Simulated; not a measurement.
# Transmission over the surface Brillouin zone: Σ3(111) grain boundary in fcc Cu with Si (substitutional)

Electrons pass Σ3(111) grain boundary in fcc Cu with Si (substitutional) along the stacking direction (PBE). Each point is one wave vector in the plane, which is kept on the way through; one spin is counted, at the Fermi level. The mesh has 28 × 28 points. The cell repeats in the plane, so there is one such atom to every 11 Å².

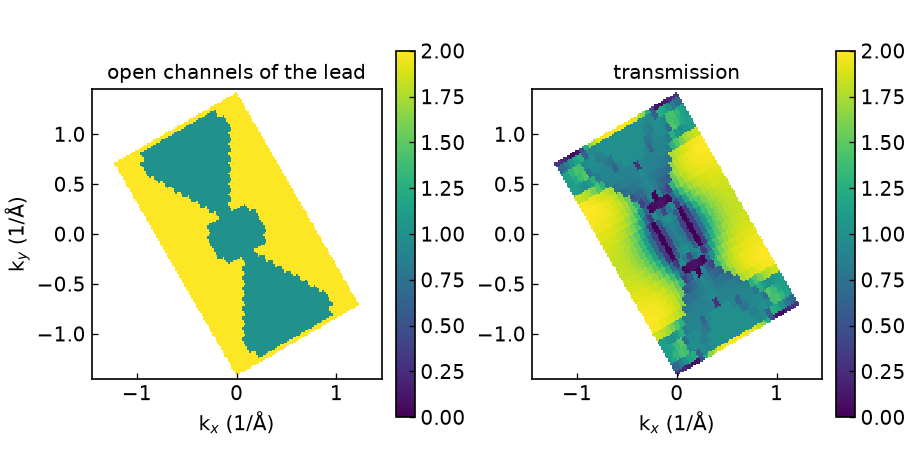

Averaged over the zone the lead offers 1.59 channels a cell and 1.2 pass, 78 %.

Unless a measurement is named, the values are calculated.

Run time: 31 min on 4 threads of Arm Neoverse V1, shared host (SCF and transmission, PBE, Cu43Si, 44 atoms, k-mesh 11×11×1, cutoff 420 eV).
